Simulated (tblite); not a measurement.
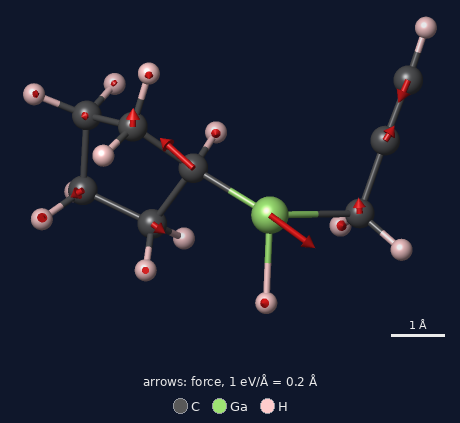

Starting geometry of C₈H₁₃Ga with the computed forces as red arrows. A ball-and-stick model, seen face on.

Method: GFN2-xTB geometry optimisation, gas phase in tblite 0.8.0. 

**What follows when this structure is relaxed?**

It isn't relaxed: the largest force vector, on the Ga atom, is 5.34 eV/Å. The final displacements have little in common with the starting forces (cosine between the two patterns 0.15). An H atom moves most after the best rigid fit: 1.80 Å. Largest moves by element: H 1.80 Å, C 0.84 Å, Ga 0.68 Å. Among the contacts that change: C–Ga 1.802 → 2.052 Å, C–Ga 2.192 → 2.078 Å, Ga–H 1.678 → 1.621 Å, C–H 1.140 → 1.098 Å. Bond angles that change, for instance: C–Ga–H 88.7° → 116.2°, Ga–C–C 137.8° → 111.6°, C–Ga–C 114.3° → 129.9°. Among other motions, torsion angles change about C–C by about 20°, C–C by about 20°. Over 156 geometry steps the energy falls by 37.5 kcal/mol. The run took 1.3 s on 1 thread of Arm Neoverse V2 (shared host).
